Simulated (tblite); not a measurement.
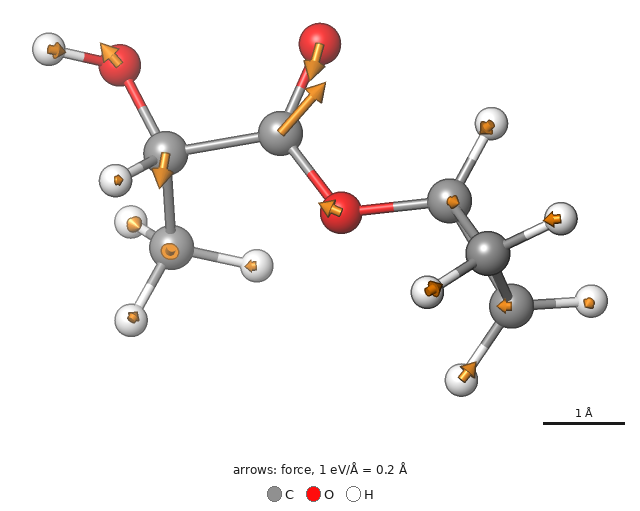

Starting geometry of C6H10O3 with the computed forces as orange arrows. The picture is a ball-and-stick view, seen at a tilt.

Theory: tblite, GFN2-xTB geometry optimisation, gas phase. 

> What follows when this structure is relaxed?

It isn't relaxed: the largest force vector, on a C atom, is 4.35 eV/Å. The final displacements have little in common with the starting forces (cosine between the two patterns 0.23). After 245 geometry steps the energy has fallen by 26.7 kcal/mol. The largest moves after the best rigid fit, 1.20 Å, are those of H atoms. By element the largest moves are H 1.20 Å, O 0.74 Å, C 0.35 Å. Near-neighbour distances that change, for instance: C–O 1.377 → 1.325 Å, C–H 1.127 → 1.078 Å, C–O 1.242 → 1.207 Å, C–O 1.367 → 1.400 Å. Among the angles between lasting bonds that change: C–C–H 110.8° → 120.1°, C–C–O 120.8° → 112.2°, O–C–H 119.9° → 112.6°. Among other motions, torsion angles change about C–O by about 155°, C–C by about 65°.
